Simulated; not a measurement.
# ZnO4: what a guessed cell relaxes into, part 3 of 4

Aim: relax a trial structure of ZnO4 and see where it ends.

DFT PBE, scalar-relativistic, plane waves, PAW. The steps go on from the part before.

### 5 Final relaxation

The end of the coarse run is made exact in the group found at a tolerance of 0.06 Å and reduced to its primitive cell.

Input file input.yaml:

```yaml
crystal:
  lattice:
    - [-2.4473655073, 2.4473655073, 2.4473655073]
    - [2.4473655073, -2.4473655073, 2.4473655073]
    - [2.4473655073, 2.4473655073, -2.4473655073]
  atoms:
    - { symbol: Zn, position: [0.0, 0.0, 0.0], spin: 0.15 }
    - { symbol: O, position: [0.5, 0.5, 0.5], spin: 1.52 }
    - { symbol: O, position: [0.5, 0.0, 0.0], spin: 1.52 }
    - { symbol: O, position: [0.0, 0.0, 0.5], spin: 1.52 }
    - { symbol: O, position: [0.0, 0.5, 0.0], spin: 1.52 }
basis:
  ecutwfc: 420
kpoints:
  mp_grid: { grid: [12, 12, 12] }
hamiltonian:
  xc: pbe
scf:
  occupations: { method: gaussian, width: 0.1 }
output:
  forces: true
  stress: true
  eigenvalues: true
  populations: true
  write_density: true
  write_potential: true
  elf: true
  volumetric_format: npy
magnetization:
  spin_polarized: true
relax:
  adjacent_minimum: "off"
  f_tol: 0.01
  max_steps: 80
  cell: { stress_tol: 0.05 }
```

Launch:

```bash
$ dft run input.yaml --threads 1 --pin off --max-ram 2560MiB --backend cpu --events-out ev --progress --plain --runs-dir out
```

What it wrote:

```text
Warning: RAYON_NUM_THREADS=1 ignored (pool sized by the plan → 1); use --threads N
Engine: dft, x86_64-unknown-linux-gnu
Pseudopotentials: kind: paw
Pseudopotential: Zn, paw, valence charge 12, recommended cutoff 420 eV (normal), Zn.paw
Pseudopotential: O, paw, valence charge 6, recommended cutoff 420 eV (normal), O.paw
Functional definition: PBE
  parameter kappa = 0.804
  parameter beta = 0.06672455060314922
  exchange = pbe_x(kappa = kappa, mu = beta*pi^2/3)
  correlation = pbe_c(beta = beta)
Crystal: 5 atoms, lattice volume = 58.635 Å³
Basis set: ecut = 420 eV, 1157 PW (Γ), exchange–correlation on 60×60×60 points (8 copies of the dense FFT grid, shifted against one another)
Bands: 27, of which v1, the nominal top of the filled ones, is band 18 counted from 1 (17 counted from 0)
Symmetry: 48 space group operations
Space group: Im-3m (ITA 229), of the structure as read, at distance tolerance 3.9e-5 Å
Magnetic group: BNS 229.140 (UNI 1642), of the structure as read, at distance tolerance 3.9e-5 Å
k-points: 72 of 1728
Non-local potential: Zn, projectors of the file, l = 0: 2, l = 1: 2, l = 2: 3, l = 3: 1
Non-local potential: O, projectors of the file, l = 0: 2, l = 1: 2, l = 2: 1
PAW form: soft (Blöchl's): semilocal exchange-correlation on the pseudo side does not see the compensation charge
PAW one-centre angular grid: Zn, 590 points (default); XC on 64 Gauss nodes
PAW one-centre angular grid: O, 110 points (default); XC on 64 Gauss nodes
Initial density: superposition of atomic densities (chi_scale 0.1, normalization cell, long waves kept (reshape's long-wave potential 0.02 eV rms))
Starting moments: Σ|m| = 6.23 μB on 5 of 5 sites
Initial wavefunctions: pseudopotential atomic-orbital guess
Functional: x = pbe(κ = 0.804, μ = 0.2195149727645171), c = pbe(β = 0.06672455060314922)
SCF iter   1: F=—  HF=-5574.648119 eV  |F-HF|=—  |Δ(HF+E_count)|=         —  Δρ=4.12e-2 (↑2.77e-2 ↓4.12e-2)  dr2=1.17e0  dr2_m=1.90e-1  M=5.779 μB ∫|m|=5.849 μB  β_m=0.30  ethr=3.10e-3  ⟨swp⟩=5.4  Hψ=16330  notcnv=0
preconditioner: auto → Kerker (q_TF=auto, 2.515 Å⁻¹)  [metal: Δε(μ)=0.004 eV  Ē_g=15.388 eV  σ=0.100 eV  W_gap=0.02  n_scr=12 (ndim 8)  ℏωp=29.1 eV  f_vac=0.047  D(μ)=2.99/eV (n_scr^D=18)]
spin=Collinear: Kerker preconditioning applied to the charge; magnetization (m = ρ↑ − ρ↓) channel mixes plain (no charge-response kernel on spin).
SCF iter   2: F=—  HF=-5574.502603 eV  |F-HF|=—  |Δ(HF+E_count)|=   1.46e-1  Δρ=2.50e-2 (↑1.88e-2 ↓2.50e-2)  dr2=3.10e-1  dr2_m=1.42e-1  M=5.918 μB ∫|m|=5.993 μB  β_m=0.30  ethr=3.10e-3  ⟨swp⟩=2.2  Hψ=7652  notcnv=0  defer=445
SCF iter   3: F=—  HF=-5574.494869 eV  |F-HF|=—  |Δ(HF+E_count)|=   7.73e-3  Δρ=1.51e-2 (↑1.43e-2 ↓1.51e-2)  dr2=3.47e-2  dr2_m=1.05e-1  M=5.987 μB ∫|m|=6.068 μB  β_m=1.00  ethr=8.60e-4  ⟨swp⟩=2.0  Hψ=5892  notcnv=0  defer=478
SCF iter   4: F=—  HF=-5574.522252 eV  |F-HF|=—  |Δ(HF+E_count)|=   2.74e-2  Δρ=4.07e-3 (↑4.07e-3 ↓3.22e-3)  dr2=4.63e-3  dr2_m=5.59e-3  M=6.000 μB ∫|m|=6.109 μB  β_m=1.00  ethr=9.64e-5  ⟨swp⟩=2.0  Hψ=6923  notcnv=0  defer=479
SCF iter   5: F=—  HF=-5574.540193 eV  |F-HF|=—  |Δ(HF+E_count)|=   1.79e-2  Δρ=4.08e-3 (↑2.58e-3 ↓4.08e-3)  dr2=1.22e-2  dr2_m=7.98e-4  M=6.000 μB ∫|m|=6.116 μB  β_m=0.30  ethr=1.28e-5  ⟨swp⟩=2.0  Hψ=7020  notcnv=0  defer=479
Mixer restart at iter 5: flushing history
spin-set hold released at iteration 5 (site moments contracting): the magnetisation degrees of freedom join the quasi-Newton model from the next iteration; the mixer history was flushed
SCF iter   6: F=—  HF=-5574.558201 eV  |F-HF|=—  |Δ(HF+E_count)|=   1.80e-2  Δρ=3.30e-3 (↑2.10e-3 ↓3.30e-3)  dr2=8.34e-3  dr2_m=4.97e-4  M=6.000 μB ∫|m|=6.118 μB  β_m=0.65  ethr=1.28e-5  ⟨swp⟩=1.6  Hψ=4691  notcnv=0  defer=479
SCF iter   7: F=—  HF=-5574.576241 eV  |F-HF|=—  |Δ(HF+E_count)|=   1.80e-2  Δρ=2.07e-3 (↑5.26e-4 ↓2.07e-3)  dr2=2.18e-3  dr2_m=3.89e-4  M=6.000 μB ∫|m|=6.124 μB  β_m=0.51  ethr=1.28e-5  ⟨swp⟩=2.1  Hψ=5916  notcnv=0  defer=479
SCF iter   8: F=—  HF=-5574.575536 eV  |F-HF|=—  |Δ(HF+E_count)|=   7.04e-4  Δρ=5.69e-4 (↑2.96e-4 ↓5.69e-4)  dr2=2.23e-4  dr2_m=6.32e-5  M=6.000 μB ∫|m|=6.123 μB  β_m=0.75  ethr=6.06e-6  ⟨swp⟩=2.0  Hψ=5119  notcnv=0  defer=479
SCF iter   9: F=—  HF=-5574.575793 eV  |F-HF|=—  |Δ(HF+E_count)|=   2.56e-4  Δρ=2.83e-4 (↑1.33e-4 ↓2.83e-4)  dr2=1.27e-4  dr2_m=5.32e-6  M=6.000 μB ∫|m|=6.123 μB  β_m=0.88  ethr=6.19e-7  ⟨swp⟩=2.4  Hψ=5799  notcnv=0  defer=479
SCF iter  10: F=—  HF=-5574.575799 eV  |F-HF|=—  |Δ(HF+E_count)|=   6.65e-6  Δρ=9.73e-5 (↑5.81e-5 ↓9.73e-5)  dr2=1.22e-5  dr2_m=1.39e-6  M=6.000 μB ∫|m|=6.123 μB  β_m=0.94  ethr=3.52e-7  ⟨swp⟩=2.6  Hψ=5490  notcnv=0  defer=479
SCF iter  11: F=—  HF=-5574.575813 eV  |F-HF|=—  |Δ(HF+E_count)|=   1.38e-5  Δρ=3.50e-5 (↑2.35e-5 ↓3.50e-5)  dr2=2.18e-6  dr2_m=5.77e-8  M=6.000 μB ∫|m|=6.123 μB  β_m=0.97  ethr=3.38e-8  ⟨swp⟩=2.3  Hψ=5202  notcnv=0  defer=479
iter 12 did not close the SCF: its close was put off until two iterations running show no level that it waits for move by more than its bar (scf_convergence_deferred on its scf_iter line)
SCF iter  12: F=-5574.575816 eV  HF=-5574.575816 eV  |F-HF|=8.81e-8  |Δ(HF+E_count)|=   2.52e-6  Δρ=1.03e-5 (↑1.03e-5 ↓9.36e-6)  dr2=7.46e-8  dr2_m=1.57e-8  M=6.000 μB ∫|m|=6.123 μB  β_m=0.98  ethr=2.78e-10  ⟨swp⟩=10.7  Hψ=27361  notcnv=0
iter 13 did not close the SCF: its close was put off until two iterations running show no level that it waits for move by more than its bar (scf_convergence_deferred on its scf_iter line)
SCF iter  13: F=-5574.575816 eV  HF=-5574.575816 eV  |F-HF|=6.63e-9  |Δ(HF+E_count)|=   1.13e-7  Δρ=2.72e-6 (↑2.05e-6 ↓2.72e-6)  dr2=1.14e-8  dr2_m=2.47e-10  M=6.000 μB ∫|m|=6.123 μB  β_m=0.98  ethr=2.07e-10  ⟨swp⟩=5.8  Hψ=21330  notcnv=0
SCF iter  14: F=-5574.575816 eV  HF=-5574.575816 eV  |F-HF|=1.25e-9  |Δ(HF+E_count)|=   1.11e-8  Δρ=5.52e-7 (↑3.96e-7 ↓5.52e-7)  dr2=5.59e-10  dr2_m=1.31e-11  M=6.000 μB ∫|m|=6.123 μB  ethr=3.16e-11  ⟨swp⟩=4.8  Hψ=19269  notcnv=0
SCF 1 converged in 14 iterations: F = -5574.575816 eV  dr2 = 5.59e-10
relax step   1: F+E_penalty+E_count = -5574.57581592 eV  Δ(F+E_penalty+E_count) = +0.000e0 eV  max|allowed force component| = 4.863e-30 eV/Å  Δτ_max = 0.0000 Å  P = +0.175 GPa  Ω = 58.635 Å³  (14 SCF iters, dr2 threshold 1.00e-7 eV, accepted)
Crystal: 5 atoms, lattice volume = 58.694 Å³
Initial density: handed on by an earlier stage of this run
Starting moments: Σ|m| = 6.23 μB on 5 of 5 sites; this step starts from the density that it was given
Initial wavefunctions: those handed on with the density
iter 1 solved again at ethr=5.84e-9 eV; its pass at ethr=3.10e-3 eV (dr2=2.10e-6 eV) is discarded
SCF iter   1: F=—  HF=-5574.575522 eV  |F-HF|=—  |Δ(HF+E_count)|=         —  Δρ=4.93e-5 (↑4.93e-5 ↓4.54e-5)  dr2=1.32e-6  dr2_m=7.67e-7  M=6.000 μB ∫|m|=6.124 μB  β_m=0.30  ethr=5.84e-9  ⟨swp⟩=2.1  Hψ=17632  notcnv=0
preconditioner: auto → Kerker (q_TF=auto, 2.515 Å⁻¹)  [metal: Δε(μ)=0.032 eV  Ē_g=15.013 eV  σ=0.100 eV  W_gap=0.17  n_scr=12 (ndim 8)  ℏωp=29.1 eV  f_vac=0.066  D(μ)=1.86/eV (n_scr^D=12)]
spin=Collinear: Kerker preconditioning applied to the charge; magnetization (m = ρ↑ − ρ↓) channel mixes plain (no charge-response kernel on spin).
SCF iter   2: F=—  HF=-5574.575522 eV  |F-HF|=—  |Δ(HF+E_count)|=   5.52e-8  Δρ=3.34e-5 (↑3.28e-5 ↓3.34e-5)  dr2=5.99e-7  dr2_m=4.09e-7  M=6.000 μB ∫|m|=6.124 μB  β_m=0.63  ethr=3.66e-9  ⟨swp⟩=1.2  Hψ=4288  notcnv=0
SCF iter   3: F=-5574.575522 eV  HF=-5574.575522 eV  |F-HF|=1.52e-8  |Δ(HF+E_count)|=   6.93e-8  Δρ=6.93e-6 (↑4.28e-6 ↓6.93e-6)  dr2=4.77e-8  dr2_m=8.62e-9  M=6.000 μB ∫|m|=6.123 μB  ethr=2.12e-10  ⟨swp⟩=5.0  Hψ=21054  notcnv=0
SCF 2 converged in 3 iterations: F = -5574.575522 eV  dr2 = 4.77e-8
relax step   2: F+E_penalty+E_count = -5574.57552208 eV  Δ(F+E_penalty+E_count) = +2.938e-4 eV  max|allowed force component| = 9.072e-30 eV/Å  Δτ_max = 0.0000 Å  P = +0.078 GPa  Ω = 58.694 Å³  energy of the carried Pulay correction = -3.404e-4 eV  (3 SCF iters, dr2 threshold 7.62e-8 eV, accepted)
Crystal: 5 atoms, lattice volume = 58.742 Å³
iter 1 solved again at ethr=4.84e-9 eV; its pass at ethr=3.10e-3 eV (dr2=1.74e-6 eV) is discarded
SCF iter   1: F=—  HF=-5574.575257 eV  |F-HF|=—  |Δ(HF+E_count)|=         —  Δρ=4.30e-5 (↑4.30e-5 ↓4.23e-5)  dr2=1.18e-6  dr2_m=6.39e-7  M=6.000 μB ∫|m|=6.124 μB  β_m=0.30  ethr=4.84e-9  ⟨swp⟩=2.0  Hψ=17506  notcnv=0
preconditioner: auto → Kerker (q_TF=auto, 2.514 Å⁻¹)  [metal: Δε(μ)=0.032 eV  Ē_g=15.007 eV  σ=0.100 eV  W_gap=0.18  n_scr=12 (ndim 8)  ℏωp=29.1 eV  f_vac=0.066  D(μ)=1.86/eV (n_scr^D=12)]
spin=Collinear: Kerker preconditioning applied to the charge; magnetization (m = ρ↑ − ρ↓) channel mixes plain (no charge-response kernel on spin).
SCF iter   2: F=—  HF=-5574.575257 eV  |F-HF|=—  |Δ(HF+E_count)|=   2.06e-8  Δρ=3.16e-5 (↑2.92e-5 ↓3.16e-5)  dr2=6.08e-7  dr2_m=3.43e-7  M=6.000 μB ∫|m|=6.124 μB  β_m=0.65  ethr=3.27e-9  ⟨swp⟩=1.0  Hψ=3888  notcnv=0
SCF iter   3: F=—  HF=-5574.575257 eV  |F-HF|=—  |Δ(HF+E_count)|=   8.92e-8  Δρ=6.52e-6 (↑4.13e-6 ↓6.52e-6)  dr2=6.10e-8  dr2_m=5.67e-9  M=6.000 μB ∫|m|=6.124 μB  β_m=0.80  ethr=1.69e-9  ⟨swp⟩=2.0  Hψ=6478  notcnv=0
SCF iter   4: F=-5574.575258 eV  HF=-5574.575258 eV  |F-HF|=9.58e-9  |Δ(HF+E_count)|=   3.12e-8  Δρ=2.56e-6 (↑1.54e-6 ↓2.56e-6)  dr2=9.92e-9  dr2_m=8.07e-10  M=6.000 μB ∫|m|=6.124 μB  ethr=4.24e-11  ⟨swp⟩=6.0  Hψ=17199  notcnv=0
SCF 3 converged in 4 iterations: F = -5574.575258 eV  dr2 = 9.92e-9
relax step   3: F+E_penalty+E_count = -5574.57525752 eV  Δ(F+E_penalty+E_count) = +2.646e-4 eV  max|allowed force component| = 2.892e-30 eV/Å  Δτ_max = 0.0000 Å  P = +0.000 GPa  Ω = 58.742 Å³  energy of the carried Pulay correction = -6.167e-4 eV  (4 SCF iters, dr2 threshold 1.53e-8 eV, accepted)
Initial wavefunctions: pseudopotential atomic-orbital guess (no wavefunctions were taken with the density)
iter 1 solved again at ethr=1.09e-7 eV; its pass at ethr=3.10e-3 eV (dr2=3.92e-5 eV) is discarded
SCF iter   1: F=—  HF=-5574.575855 eV  |F-HF|=—  |Δ(HF+E_count)|=         —  Δρ=1.25e-5 (↑1.25e-5 ↓5.39e-6)  dr2=3.70e-8  dr2_m=9.21e-9  M=6.000 μB ∫|m|=6.124 μB  β_m=0.30  ethr=1.09e-7  ⟨swp⟩=3.0  Hψ=27234  notcnv=0
spin=Collinear: Kerker preconditioning applied to the charge; magnetization (m = ρ↑ − ρ↓) channel mixes plain (no charge-response kernel on spin).
SCF iter   2: F=—  HF=-5574.575855 eV  |F-HF|=—  |Δ(HF+E_count)|=   1.85e-7  Δρ=8.57e-6 (↑8.57e-6 ↓4.24e-6)  dr2=1.92e-8  dr2_m=4.36e-9  M=6.000 μB ∫|m|=6.124 μB  β_m=0.48  ethr=1.03e-10  ⟨swp⟩=2.1  Hψ=6204  notcnv=0
SCF iter   3: F=—  HF=-5574.575855 eV  |F-HF|=—  |Δ(HF+E_count)|=   2.48e-8  Δρ=3.08e-6 (↑3.08e-6 ↓1.78e-6)  dr2=4.67e-9  dr2_m=6.30e-10  M=6.000 μB ∫|m|=6.124 μB  β_m=0.52  ethr=5.34e-11  ⟨swp⟩=2.5  Hψ=6573  notcnv=0
SCF iter   4: F=—  HF=-5574.575855 eV  |F-HF|=—  |Δ(HF+E_count)|=   5.60e-9  Δρ=7.39e-7 (↑6.71e-7 ↓7.39e-7)  dr2=1.39e-9  dr2_m=1.49e-11  M=6.000 μB ∫|m|=6.124 μB  β_m=0.66  ethr=1.30e-11  ⟨swp⟩=2.2  Hψ=6068  notcnv=0
SCF iter   5: F=—  HF=-5574.575855 eV  |F-HF|=—  |Δ(HF+E_count)|=   1.44e-9  Δρ=5.00e-7 (↑3.12e-7 ↓5.00e-7)  dr2=4.76e-10  dr2_m=1.48e-11  M=6.000 μB ∫|m|=6.124 μB  β_m=0.83  ethr=3.86e-12  ⟨swp⟩=2.7  Hψ=6637  notcnv=0
SCF iter   6: F=-5574.575855 eV  HF=-5574.575855 eV  |F-HF|=1.55e-11  |Δ(HF+E_count)|=  5.76e-10  Δρ=1.43e-7 (↑7.89e-8 ↓1.43e-7)  dr2=1.72e-11  dr2_m=3.65e-12  M=6.000 μB ∫|m|=6.124 μB  ethr=1.00e-12  ⟨swp⟩=3.5  Hψ=16812  notcnv=0
SCF 4 converged in 6 iterations: F = -5574.575855 eV  dr2 = 1.72e-11
relax step   4: F+E_penalty+E_count = -5574.57585473 eV  Δ(F+E_penalty+E_count) = -5.972e-4 eV  max|allowed force component| = 2.892e-30 eV/Å  Δτ_max = 0.0000 Å  P = +0.017 GPa  Ω = 58.742 Å³  stress off target by 1.72e-2 GPa  SCF on the basis re-selected at this cell (its energy is not comparable with the rows above)  (6 SCF iters)
basis re-selected at this cell: Δ(F+E_penalty+E_count) = -5.972e-4 eV, ΔP = +0.017 GPa vs the last step (what re-selecting the basis moved, of the pressure what is left beyond the Pulay correction that the steps carried, after the strain that the cell walked since its last selection, with what the two solves' SCF thresholds leave and, on support functions, any second-order correction that the steps lacked; it is no measure of the basis error at this ecutwfc). This SCF's stress stands 1.72e-2 GPa from its target on what of the cell is left free (relax.cell.stress_tol is 5.00e-2 GPa) and its largest allowed force component is 2.89e-30 eV/Å (relax.f_tol is 1.00e-2 eV/Å): within both
SCF converged after 6 iterations
Magnetization: 6.0000 μB (21.0000 up, 15.0000 down)
Absolute magnetization: 6.1304 μB (∫|ρ↑−ρ↓|, with the PAW one-centre terms)
Spin contamination: 0.0281 ħ² per cell (⟨S²⟩ above its minimum at these occupations)
Per-site moments (μB) at R_I (Å): [(0.13230762728897053, 0.8748170441273573), (1.3802089463736307, 0.8748170441273573), (1.3802089463736316, 0.8748170441273573), (1.3802089463736305, 0.8748170441273573), (1.3802089463736311, 0.8748170441273573)]
Free energy (F): -5574.575855 eV
Harris-Foulkes:  -5574.575855 eV  (|F-HF|=1.55e-11)
Internal energy: -5574.566563 eV  (E = F + TS)
E sigma→0 (E₀):  -5574.571209 eV
Entropy (-TS):   -0.009292 eV (-1.858 meV/atom)
Fermi energy:    3.018104 eV
--- Per-component energies (eV) ---
  E_band       = -114.319973
  E_kinetic    = 803.346740
  E_local      = -3223.783782  (includes V_loc(G=0)·N_el)
  E_nonlocal   = 814.991444
  E_hartree    = 1222.616690
  E_xc         = -421.619590
  E_vxc        = -414.243252  (∫ρ·V_xc dr)
  E_paw        = -2459.004922  (= ΣΔE_a)
  E_vpaw       = -539.873207  (= ΣTr[D̂ρ^β])
  E_aug_tail   = 0.008580  (compensation charges beyond the density's cutoff)
  E_ewald      = -2311.121723
  E_smearing   = -0.009292  (= −TS)
  E_closure    = 0.000000  (closes the sum)
  Σ components = -5574.575855   (vs F -5574.575855, Δ=0.00e0)
--- Forces (eV/Å), atoms counted from 1 ---
  atom   1  Zn     0.00000000    -0.00000000    -0.00000000
  atom   2  O      0.00000000     0.00000000     0.00000000
  atom   3  O      0.00000000     0.00000000     0.00000000
  atom   4  O      0.00000000     0.00000000    -0.00000000
  atom   5  O      0.00000000    -0.00000000     0.00000000
  max |Σ_I F_I| component: 2.10e-29 eV/Å
--- Stress (GPa, compression-positive) ---
        0.017183      -0.000000      -0.000000
       -0.000000       0.017183       0.000000
        0.000000       0.000000       0.017183
  P = ⅓ Tr σ = 0.0172 GPa (0.172 kbar)
--- Band table (eV; the first three rows and the last of 144) ---
  k-point 0 ↑: bands = ["-16.2757", "-14.1307", "-14.1307", "-14.1307", "-1.9207", "-1.9207", "-1.9207", "-1.8464", "-1.8464", "-1.6379", "-1.6379", "-1.6379", "-0.8659", "-0.8659", "-0.8659", "1.8514", "1.8514", "1.8514", "2.3062", "2.7492", "2.7492", "7.6335", "13.5785", "14.9894", "14.9894", "19.1777", "19.1777"]
  k-point 1 ↑: bands = ["-16.2402", "-14.1663", "-14.1362", "-14.1330", "-2.1872", "-2.1317", "-1.9474", "-1.8780", "-1.8187", "-1.6421", "-1.4001", "-1.3921", "-0.8357", "-0.8187", "-0.7975", "1.7435", "1.7984", "1.8711", "2.3063", "2.6938", "2.7241", "7.8196", "13.6842", "15.0424", "15.0695", "18.9864", "19.0282"]
  k-point 2 ↑: bands = ["-16.1356", "-14.2714", "-14.1509", "-14.1393", "-2.5480", "-2.3986", "-1.9869", "-1.9564", "-1.7803", "-1.6515", "-1.1097", "-1.0239", "-0.7433", "-0.6988", "-0.6014", "1.4626", "1.6473", "1.9184", "2.3003", "2.5266", "2.6585", "8.3326", "13.9734", "15.1847", "15.2706", "18.5086", "18.6600"]
  k-point 71 ↓: bands = ["-12.6474", "-12.6474", "-12.6474", "-10.5166", "-3.1482", "-2.5354", "-2.5354", "-2.5354", "-2.2377", "-2.2377", "0.7008", "0.7008", "2.7852", "2.7852", "2.7852", "4.9749", "4.9749", "4.9749", "5.3610", "5.3610", "5.3610", "14.4858", "14.7332", "14.7332", "14.7332", "18.3943", "18.3943"]
--- Relaxed structure (3 steps of the walk, 3 accepted, 1 SCFs on fresh bases) ---
  F+E_penalty+E_count = -5574.57585473 eV   max|allowed force component| = 2.892e-30 eV/Å   (the final SCF, on the basis selected at the relaxed cell)
  cell:  # Å, volume = 58.7419 Å³
    - [-2.4488526347568604, 2.4488526347568604, 2.4488526347568604]
    - [2.4488526347568604, -2.4488526347568604, 2.4488526347568604]
    - [2.4488526347568604, 2.4488526347568604, -2.4488526347568604]
  atoms:
    - { symbol: Zn, position: [8.197292228633644e-38, 2.945901896688206e-38, 1.1655524889948287e-37] }
    - { symbol: O, position: [0.5, 0.5, 0.5] }
    - { symbol: O, position: [0.5, 0.0, 0.0] }
    - { symbol: O, position: [0.0, 0.0, 0.5] }
    - { symbol: O, position: [0.0, 0.5, 0.0] }
--- Löwdin populations: 5 sites ---
  site symbol       q [e]    m [muB]
     0     Zn     10.3790     0.0703
     1      O      6.3737     1.4924
     2      O      6.3737     1.4924
     3      O      6.3737     1.4924
     4      O      6.3737     1.4924
  spilling = 0.003509 (of n_electrons = 36.000000)
```

It took 1.8 min on 1 thread of AMD EPYC (Zen 3), shared host; peak memory 0.49 GiB.

The steps of the relaxation:

| step | E - E(step 1) (eV/cell) | largest force component (eV/Å) | pressure (GPa) | volume (Å³) |
| --- | --- | --- | --- | --- |
| 1 | 0.0000 | 0.0000 | 0.17 | 58.63 |
| 2 | 0.0003 | 0.0000 | 0.08 | 58.69 |
| 3 | 0.0006 | 0.0000 | 0.00 | 58.74 |
| 4 | 0.0000 | 0.0000 | 0.02 | 58.74 |

Step 1 is the start. Step 4 repeats the geometry before it on a plane-wave basis chosen anew for that cell, so its energy need not be comparable with the rows above.

Lengths and angles in the start's conventional setting:

|  | before | after | change |
| --- | --- | --- | --- |
| a (Å) | 4.895 | 4.898 | +0.1 % |
| b (Å) | 4.895 | 4.898 | +0.1 % |
| c (Å) | 4.895 | 4.898 | +0.1 % |
| volume (Å³/atom) | 11.73 | 11.75 | +0.2 % |
| shortest distance (Å) | 2.119 | 2.121 | +0.1 % |
| space group (0.01 Å) | Im-3m | Im-3m | same |

The run keeps the 48 symmetry operations of the start, so it could not have lowered the symmetry.

Site by site:

| atom | moment in the atom's sphere (μB) | Löwdin electrons |
| --- | --- | --- |
| Zn1 | 0.13 | 10.38 |
| O2 | 1.38 | 6.37 |
| O3 | 1.38 | 6.37 |
| O4 | 1.38 | 6.37 |
| O5 | 1.38 | 6.37 |

The maps below are laid out on this run's own conventional cell (a, b, c = 4.898, 4.898, 4.898 Å).

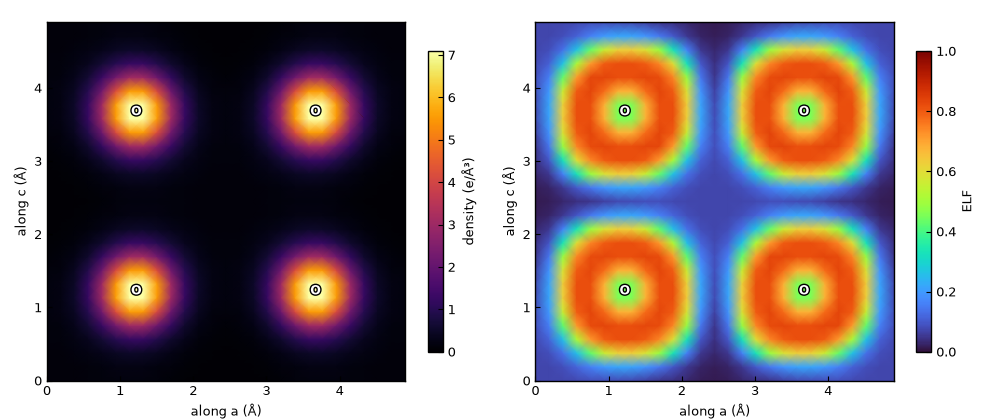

Density (left) and ELF (right) in a lattice plane of the grid's cell (edges 4.90 and 4.90 Å, at 0.250 of the third edge), which holds O. Only atoms in the plane are labelled. Both are smooth fields of the valence electrons: close to the nuclei they are not physical.

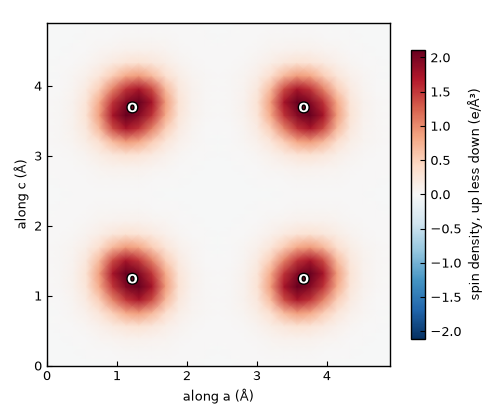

Spin density in a lattice plane of the grid's cell (edges 4.90 and 4.90 Å, at 0.250 of the third edge), which holds O.

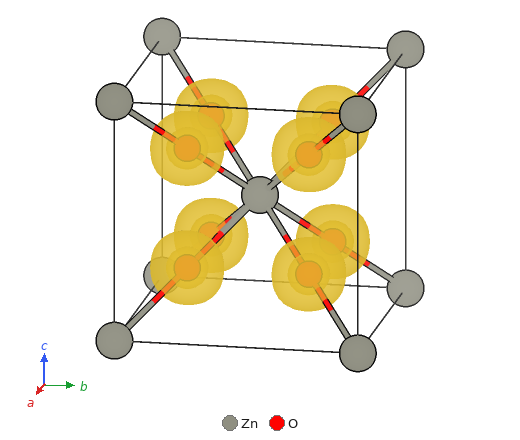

Surface of ELF = 0.78, drawn in one cell.

Maxima of ELF outside the ion cores: 0.84 in the shell around O, 0.6 Å from O.

[end of part 3 of 4]
